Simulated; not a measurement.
This input was run:

```
crystal:
  lattice:
    - [3.944216, 0.0, 0.0]
    - [0.0, 3.944216, 0.0]
    - [0.0, 0.0, 3.944216]
  atoms:
    - { symbol: Ta, position: [0.5, 0.5, 0.5] }
    - { symbol: Ag, position: [0.0, 0.0, 0.0] }
    - { symbol: F, position: [0.5, 0.5, 0.0] }
    - { symbol: F, position: [0.0, 0.5, 0.5] }
    - { symbol: F, position: [0.5, 0.0, 0.5] }
  symmetry: { tolerance: 0.0003 }
kpoints:
  mp_grid: { grid: [9, 9, 9], shift: [0, 0, 0] }
  band_path:
    path:
      - [0.0, 0.0, 0.0]
      - [0.0, 0.5, 0.0]
      - [0.5, 0.5, 0.0]
      - [0.0, 0.0, 0.0]
      - [0.5, 0.5, 0.5]
      - [0.0, 0.5, 0.0]
      - [0.5, 0.5, 0.5]
      - [0.5, 0.5, 0.0]
    npoints: 8
magnetization:
  spin_polarized: false
scf:
  occupations: { method: fermi_dirac }
  lower_state_search: "off"
  max_iter: 200
hamiltonian:
  pseudopotentials: { kind: paw }
  xc: r2scan
basis:
  ecutwfc: 500
  fft_grid_basis: typed
output:
  forces: true
  stress: true
  eigenvalues: true
  bader: true
  populations: true
  elf: true
  write_potential: true
  volumetric_format: npy
  dos:
    e_range: [-12, 8]
    de: 0.05
    projected: { site_lists: { Ag: [Ag], F: [F], Ta: [Ta] } }
checkpoint:
  read: saved_state
```

What does the calculation give for the electronic structure? The path is Γ–X–M–Γ–R–X–R–M.

A metal: 4 bands cross the Fermi level along this path. Bands cross the Fermi level on Γ–X, X–M, M–Γ, Γ–R, R–X and X–R, and not on R–M. At M the nearest levels lie 4.68 eV below and 0.43 eV above the Fermi level. The density of states at the Fermi level is about 3.9 per eV and cell (mean within 0.25 eV), or 0.77 per atom.

The structure was built from a prototype or by substitution, so it need not be a known phase. The electron count is odd and the run has no spin polarisation, so a magnetic state may lie lower. The cell is at 29 GPa in this functional. Spin-orbit coupling is left out, which matters for Ta.

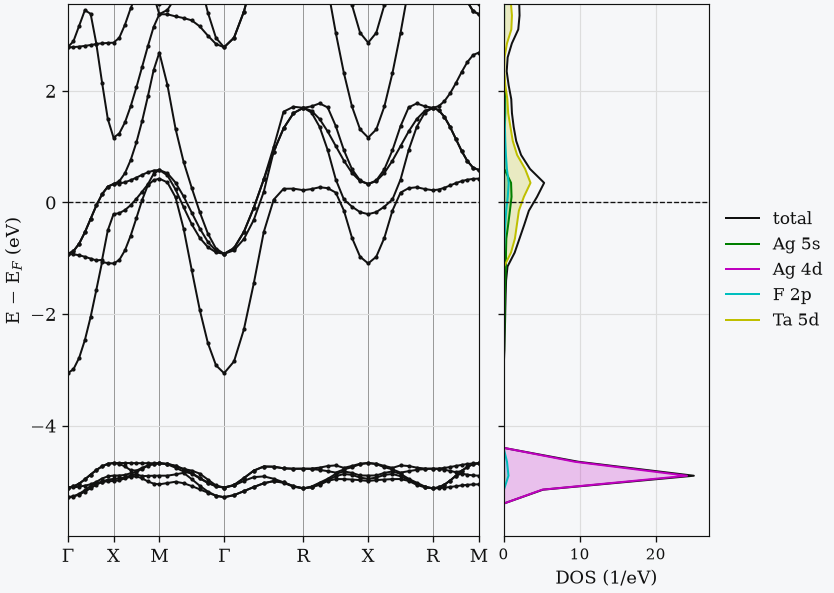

Band structure and density of states. Energies are counted from the Fermi level. The path runs straight from each named point to the next. The partial curves are projected on Löwdin-orthogonalised atomic shells.

Timing: the calculation behind this (5 atoms in its input) needed 63 s (wall time) on one thread (processor not recorded). The program was a development build.
